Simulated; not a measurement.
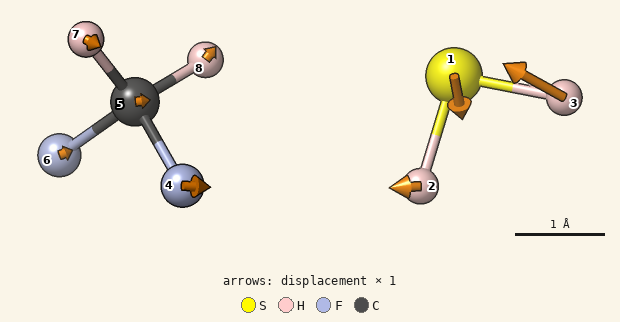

A relaxation of CH$_{4}$F$_{2}$S (coarse preliminary run). The starting structure is drawn; orange arrows show the displacements, at their true length. The two geometries are superimposed by the best rigid fit.

A ball-and-stick model, seen face on.

Theory: RKS PBE-D4/def2-SVP. (force threshold 0.03 eV/Å; at most 250 steps)

Which element moves most?

Answer. Hydrogen: up to 0.87 Å, against 0.65 Å for sulfur.

What did the optimiser do to the structure, and how much energy did it gain?

Answer. The energy falls by 15.3 kJ/mol in 10 accepted moves (11 points after the start). The largest force component goes from 1.1 to 0.012 eV/Å. The line search rejected the trial step at point 8 of the run, counted from 0. H3 moves most after the best rigid fit: 0.87 Å. By element the largest moves are H 0.87 Å, S 0.65 Å, F 0.36 Å, C 0.19 Å. Some distances before and after: S1–H2 1.327 → 1.363 Å, F4–C5 1.347 → 1.373 Å, C5–H7 1.098 → 1.115 Å, C5–F6 1.347 → 1.357 Å. Cost: 9 s on 4 threads of Arm Neoverse V1 (shared host).

Limits of the set-up: the start holds two separate molecules, 2.8 Å apart at their closest, whose relative position is a soft coordinate.
